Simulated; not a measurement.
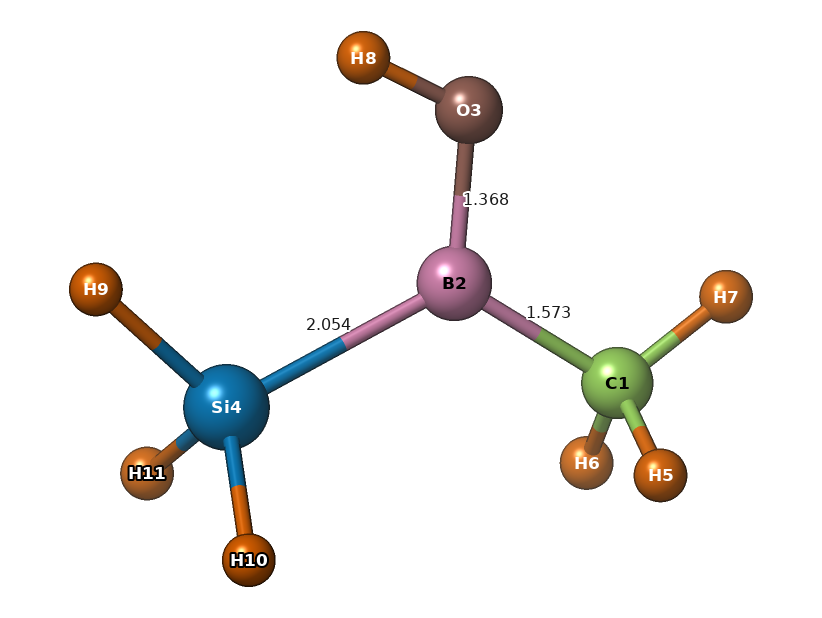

Bond lengths are marked in Å; every bond is drawn as one stick. Computed geometry: PBE-D4/def2-SVP optimisation. No frequency run is at hand to confirm it as a minimum.

**Which of the marked bonds are single, double, triple or aromatic?**

C1–B2 single; B2–O3 single; B2–Si4 single.

**Write the SMILES.**

CB(O)[SiH3]

Time and hardware: the run behind this (11 atoms in its input) took 33 s (wall time) on 2 threads of Intel Xeon Platinum 8259CL. The host was shared, so the time is rough. The program was a development build.
